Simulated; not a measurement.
# CH4S2Si: geometry optimisation

Aim: relax CH4S2Si at this level.

Method: RKS PBE0-D4/def2-SVPD; program: unnamed code.

## 1. The starting structure

8 atoms, charge 0, spin multiplicity 1.

Atoms are counted from 1 here; the program's logs count them from 0.

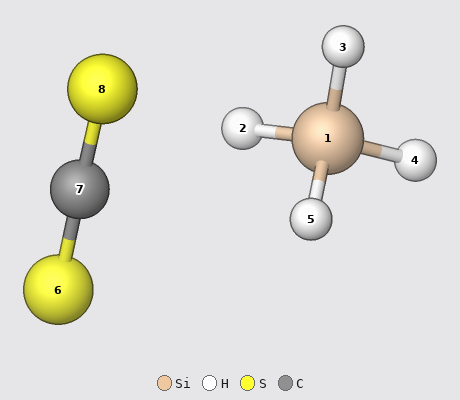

The starting geometry (silicon light orange, hydrogen white, sulfur yellow, carbon grey); atoms are numbered from 1 in the order of the file.

As a file:

```xyz
8

Si   -0.0091   -0.1391   -1.4024
H    -1.1460    0.5640   -0.7193
H     1.0960    0.8383   -1.6822
H    -0.4936   -0.7244   -2.6991
H     0.5011   -1.2466   -0.5266
S    -1.0481   -0.8344    2.7744
C     0.0177    0.2371    2.3490
S     1.0821    1.3050    1.9063
```

## 2. Relaxation

Contents of input.yaml:

```yaml
crystal:
  periodic: [false, false, false]
  atoms:
    - { symbol: Si, position_ang: [-0.009121, -0.1391, -1.4024] }
    - { symbol: H, position_ang: [-1.145968, 0.563976, -0.719261] }
    - { symbol: H, position_ang: [1.095963, 0.838345, -1.682201] }
    - { symbol: H, position_ang: [-0.49359, -0.724396, -2.699073] }
    - { symbol: H, position_ang: [0.501088, -1.246566, -0.526642] }
    - { symbol: S, position_ang: [-1.048145, -0.8344, 2.774413] }
    - { symbol: C, position_ang: [0.017668, 0.237053, 2.348959] }
    - { symbol: S, position_ang: [1.082104, 1.304987, 1.906305] }
basis:
  gaussian: { orbitals: def2-SVPD }
hamiltonian:
  xc: pbe0
  dispersion: d4
output:
  forces: true
relax:
  f_tol: 0.003
  max_steps: 120
```

Command:

```sh
$ dft run input.yaml --threads 1 --pin off --max-ram 2560MiB --backend cpu --events-out ev --progress --plain --runs-dir out
```

The log of the run, shortened:

```text
Warning: RAYON_NUM_THREADS=1 ignored (pool sized by the plan → 1); use --threads N
[...]
Functional definition: PBE0
[...]
1316 factors; integrals over basis functions are off by at most 3.6e-4 eV
[...]
mean field -30627.78788628 eV, -1125.5504445606 hartree, gradient 2.3e-5 eV, S^2 0.000000; 0 other end points of the search recorded, 0 dependent functions left out
[...]
reference -30627.78793293 eV, -1125.5504462749 hartree; 28, 28 occupied and 102, 102 virtual orbitals, 1316 factors
relax step   1: F+E_penalty+E_count = -30627.95312636 eV  Δ(F+E_penalty+E_count) = +0.000e0 eV  max|allowed force component| = 5.398e-1 eV/Å  Δτ_max = 0.0000 Å  (25 SCF iters, accepted)
[...]
relax step   3: F+E_penalty+E_count = -30627.96823852 eV  Δ(F+E_penalty+E_count) = -2.135e-3 eV  max|allowed force component| = 9.504e-3 eV/Å  Δτ_max = 0.0423 Å  (29 SCF iters, accepted)
[...]
relax step   5: F+E_penalty+E_count = -30627.96846030 eV  Δ(F+E_penalty+E_count) = -1.548e-4 eV  max|allowed force component| = 1.449e-2 eV/Å  Δτ_max = 0.0389 Å  (29 SCF iters, accepted)
[...]
relax step   7: F+E_penalty+E_count = -30627.96852786 eV  Δ(F+E_penalty+E_count) = -2.716e-5 eV  max|allowed force component| = 1.866e-3 eV/Å  Δτ_max = 0.0072 Å  (31 SCF iters, accepted)
[...]
relax step   9: F+E_penalty+E_count = -30627.96854939 eV  Δ(F+E_penalty+E_count) = -8.810e-6 eV  max|allowed force component| = 5.360e-3 eV/Å  Δτ_max = 0.0082 Å  (31 SCF iters, accepted)
[...]
relax step  10: F+E_penalty+E_count = -30627.96855490 eV  Δ(F+E_penalty+E_count) = -5.515e-6 eV  max|allowed force component| = 5.165e-3 eV/Å  Δτ_max = 0.0094 Å  (30 SCF iters, accepted)
[...]
relax step  11: F+E_penalty+E_count = -30627.96855705 eV  Δ(F+E_penalty+E_count) = -2.144e-6 eV  max|allowed force component| = 2.743e-3 eV/Å  Δτ_max = 0.0033 Å  (24 SCF iters, accepted)
1316 factors; integrals over basis functions are off by at most 3.5e-4 eV
[...]
mean field -30627.80195783 eV, -1125.5509616806 hartree, gradient 1.3e-5 eV, S^2 0.000000; 1 other end points of the search recorded, 0 dependent functions left out
[...]
reference -30627.80200434 eV, -1125.5509633897 hartree; 28, 28 occupied and 102, 102 virtual orbitals, 1316 factors
Total energy: -30627.96860355 eV, -1125.5570857979 hartree
Atom 0 at    -0.008631    -0.140700    -1.395361 Å, force     0.000866     0.000903     0.000001 eV/Å
Atom 1 at    -1.150698     0.518962    -0.699089 Å, force     0.000975    -0.000104    -0.000645 eV/Å
Atom 2 at     1.057026     0.864221    -1.676700 Å, force    -0.000727     0.000105     0.000945 eV/Å
Atom 3 at    -0.486810    -0.723843    -2.683443 Å, force    -0.000569    -0.000972     0.000333 eV/Å
Atom 4 at     0.540930    -1.228384    -0.535628 Å, force    -0.000572     0.000069    -0.000705 eV/Å
Atom 5 at    -1.082670    -0.782361     2.749778 Å, force     0.002743     0.002403    -0.000917 eV/Å
Atom 6 at     0.016695     0.237731     2.336369 Å, force    -0.001252    -0.001039     0.000269 eV/Å
Atom 7 at     1.114156     1.254273     1.904174 Å, force    -0.001461    -0.001365     0.000720 eV/Å
Dipole moment:    -0.002714     0.000168     0.028987 e Å
```

It took 2.4 min on 1 thread of Arm Neoverse N1, shared host; peak memory 0.31 GiB.

Step by step:

```
step  energy from step 1 (eV)  largest force component (eV/Å)
   1                   0.0000                          0.5398
   2                  -0.0130                          0.2346
   3                  -0.0151                          0.0095
   4                  -0.0152                          0.0082
   5                  -0.0153                          0.0145
   6                  -0.0154                          0.0089
   7                  -0.0154                          0.0019
   8                  -0.0154                          0.0056
   9                  -0.0154                          0.0054
  10                  -0.0154                          0.0052
  11                  -0.0154                          0.0027
```

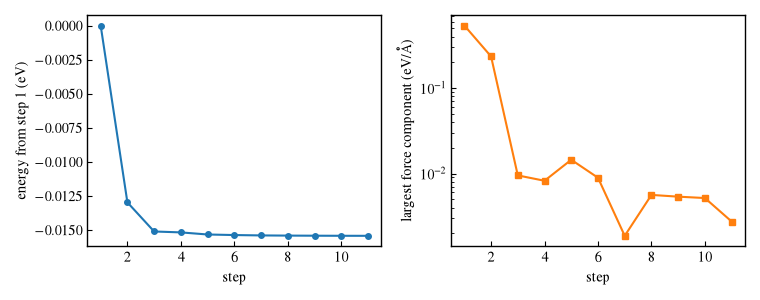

Energy and force, step by step.

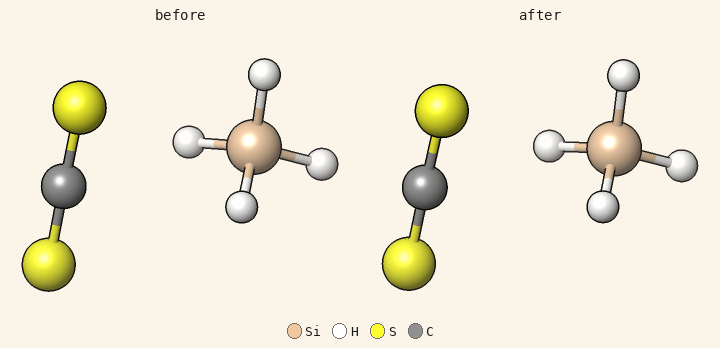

Before and after, at one scale.

Bonds that changed most:

```
  bond  before (Å)  after (Å)  change (Å)
 S6–C7       1.570      1.556      -0.014
 C7–S8       1.571      1.557      -0.014
Si1–H4       1.503      1.493      -0.010
Si1–H3       1.502      1.492      -0.010
Si1–H5       1.501      1.491      -0.010
Si1–H2       1.501      1.491      -0.010
```

## 3. What came out

| quantity | value |
| --- | --- |
| energy gained | 0.0154 eV |
| root mean square move | 0.044 Å |
| dipole moment | 0.14 D |

**Reading.** Bond lengths: Si1–H2 1.491 Å, Si1–H3 1.492 Å, Si1–H4 1.493 Å, Si1–H5 1.491 Å, S6–C7 1.556 Å, C7–S8 1.557 Å. Angles: H2–Si1–H3 109.7°, H2–Si1–H4 109.3°, H2–Si1–H5 109.6°, H3–Si1–H4 109.2°, H3–Si1–H5 109.7°, H4–Si1–H5 109.3°, S6–C7–S8 179.3°. No frequencies were computed here.
